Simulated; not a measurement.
**C3H6InN: density, localisation and related maps**

Input

```
crystal:
  periodic: [false, false, false]
  atoms:
    - {symbol: N, position_ang: [-0.778690, 2.131966, 0.866031]}
    - {symbol: C, position_ang: [-0.395438, 0.857528, 0.675117]}
    - {symbol: C, position_ang: [-0.021885, -0.303383, 0.748691]}
    - {symbol: C, position_ang: [0.468934, -1.617556, 0.467653]}
    - {symbol: In, position_ang: [0.647515, -0.785406, -1.573324]}
    - {symbol: H, position_ang: [-1.278727, 2.314197, 1.723860]}
    - {symbol: H, position_ang: [-1.191667, 2.595036, 0.072169]}
    - {symbol: H, position_ang: [1.428796, -1.857590, 0.920680]}
    - {symbol: H, position_ang: [-0.255783, -2.420730, 0.582571]}
    - {symbol: H, position_ang: [2.141097, -0.025528, -1.938806]}
    - {symbol: H, position_ang: [-0.764171, -0.888523, -2.544632]}
basis:
  gaussian: {orbitals: def2-TZVPP}
hamiltonian: {xc: pbe0, dispersion: d4}
output: {orbitals: {seedname: orbitals}}
```

Launched as:

```sh
dft run in.yaml --threads 4 --pin off --events-out ev --progress --plain --max-ram 10444MiB
```

Geometry: PBE0-D4/def2-TZVP; core potentials replace the inner electrons of In.

These are results of RKS PBE0-D4/def2-TZVPP, not measurements.

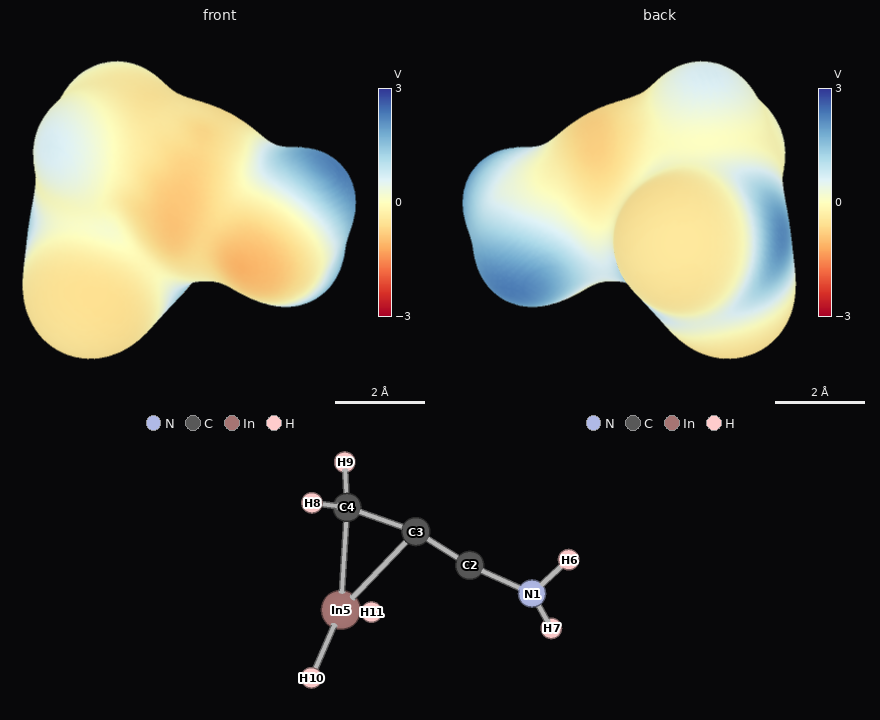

Figure 1. The electrostatic potential painted on the density surface at 0.002 e/bohr³, seen from the front and from behind; red is negative and blue positive. The bare structure is drawn below in the same view.

Q: Which sites attract a positive test charge, and which a negative one?

A: A positive charge is drawn to the negative regions and a negative charge to the positive ones. The most negative region (about −1.1 V, or −25 kcal/mol for a unit charge) lies over N1, the most positive (about +2.2 V, or +51 kcal/mol for a unit charge) over H6 and H7. N1 is a likely acceptor of a hydrogen bond.

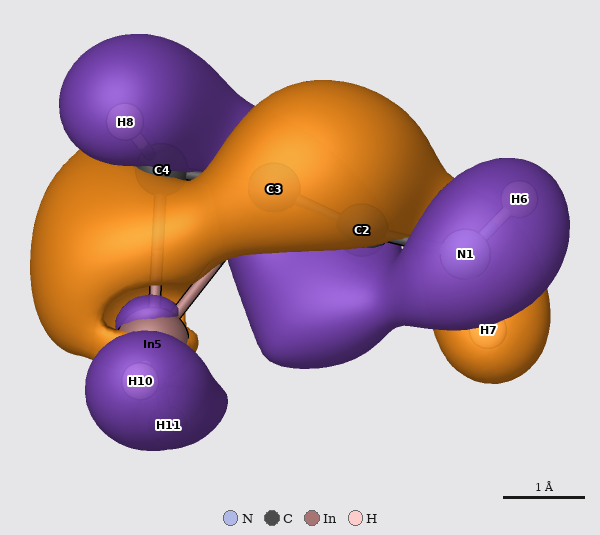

Figure 2. The HOMO−1 at ±0.06 Å⁻³ᐟ² (orange and purple are the two phases), seen at a tilt.

Q: Describe this orbital and give its energy.

A: Its weight (Hirshfeld) is mainly on C3 (about 25 %), C2 (about 25 %), N1 (about 15 %), C4 (about 15 %) and In5 (about 10 %). Its energy is −6.49 eV.

The PBE0-D4/def2-TZVPP single point behind this (11 atoms in its input) took 3.7 s of wall time on 4 threads of Arm Neoverse V1. The host was shared, so the time is rough. The program was a development build.
